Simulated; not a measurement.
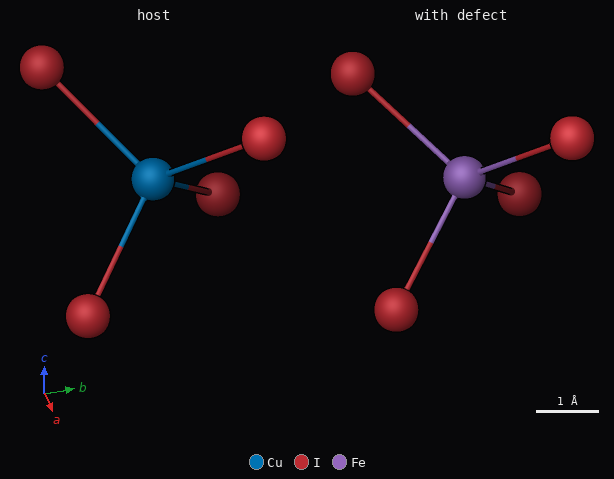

Left: perfect CuI. Right: the same region with one point defect, after relaxing the atoms in a supercell of 64 sites. The picture is a ball-and-stick view of the atoms within 3.3 Å of one point, seen from a free direction.

Theory: DFT, PBEsol, PAW, plane waves. Settings: plane-wave cutoff 420 eV; k-point mesh 1 × 1 × 1; mesh shifted by (0.25, 0.25, 0.25); no spin polarisation. Fermi-Dirac smearing of 0.01 eV. A uniform background neutralises the charged cell. The axes drawn are those of the host's conventional cell.

Question: Which defect is it?

Answer: A copper atom is replaced by iron.

The charge state of the cell is +1.

Question: How does the lattice respond?

Answer: In the host the Cu atom has 4 I at 2.57 Å; the Fe atom ends with 4 I at 2.49 to 2.50 Å. Of the host's atoms, an iodine atom moves furthest from its site, by 0.13 Å. The Fe atom itself moves 0.11 Å from where it was put.

Limits of the set-up: an element that often carries a moment was run without spin polarisation; the cell is charged, on a uniform background, and energies carry no finite-size correction.

Timing: the PBEsol relaxation behind this (64 atoms in its input) took 9.3 s (wall time) on one NVIDIA GB200 GPU, with 8 threads of Arm Neoverse V2. Launch command: `dft run in.yaml --threads 8 --pin off --max-ram 118750MiB --runs-dir r --events-out ev --progress --plain --backend cuda --devices 0, --max-vram 170GiB`. The machine was shared, and the program was a development build.
